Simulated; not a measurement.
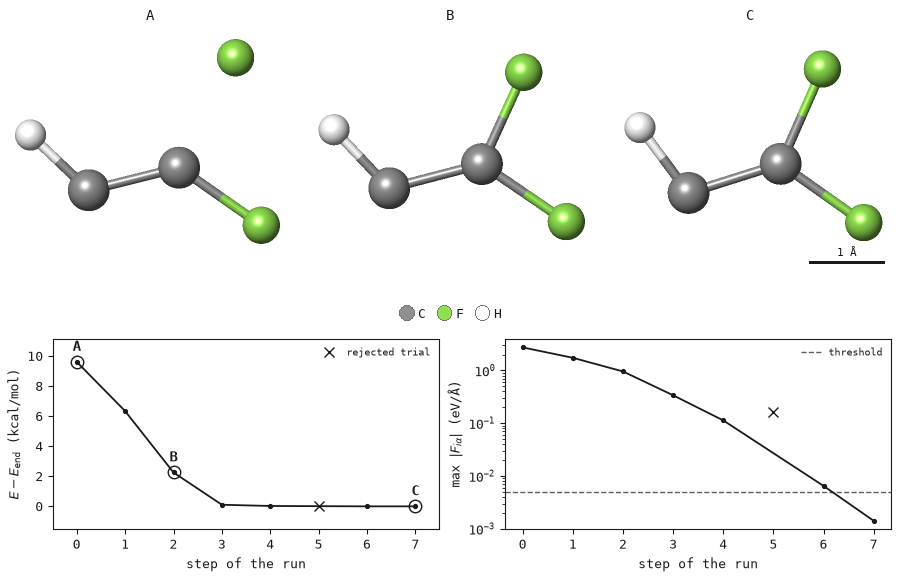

Frames of a relaxation of C2HF2 (charge −1), marked on the history of the run. A ball-and-stick model, seen face on.

Method: RKS PBE0-D4/def2-TZVPD. Settings: force threshold 0.005 eV/Å; at most 200 steps.

What happens along the run?

Answer. After 6 accepted moves (7 points after the start) the energy has fallen by 9.61 kcal/mol. Largest force component: 2.7 eV/Å at the start, 0.0014 eV/Å at the end. The line search rejected the trial step at point 5 of the run, counted from 0. The atom that moves furthest after the best rigid fit is an F atom (0.23 Å). Largest moves by element: F 0.23 Å, H 0.16 Å, C 0.06 Å. Among the contacts that change: C–F 1.670 → 1.402 Å, C–C 1.255 → 1.302 Å, C–F 1.352 → 1.371 Å, C–H 1.081 → 1.098 Å. Among the angles between lasting bonds that change: C–C–H 122.3° → 108.9°, C–C–F 130.8° → 127.1°. The run took 11 s on 2 threads of Intel Xeon 6975P-C, on a shared host. From step 0 to 2: an F atom moves most (0.25 Å), energy −7.36 kcal/mol. From step 2 to 7: the H atom moves most (0.08 Å), energy −2.25 kcal/mol.

| step | E − E(0), kcal/mol | largest force component, eV/Å | note |
| --- | --- | --- | --- |
| 0 | 0.00 | 2.7365 |  |
| 1 | -3.28 | 1.7398 |  |
| 2 | -7.36 | 0.9589 |  |
| 3 | -9.51 | 0.3392 |  |
| 4 | -9.59 | 0.1133 |  |
| 5 | -9.58 | 0.1629 | rejected |
| 6 | -9.61 | 0.0065 |  |
| 7 | -9.61 | 0.0014 |  |
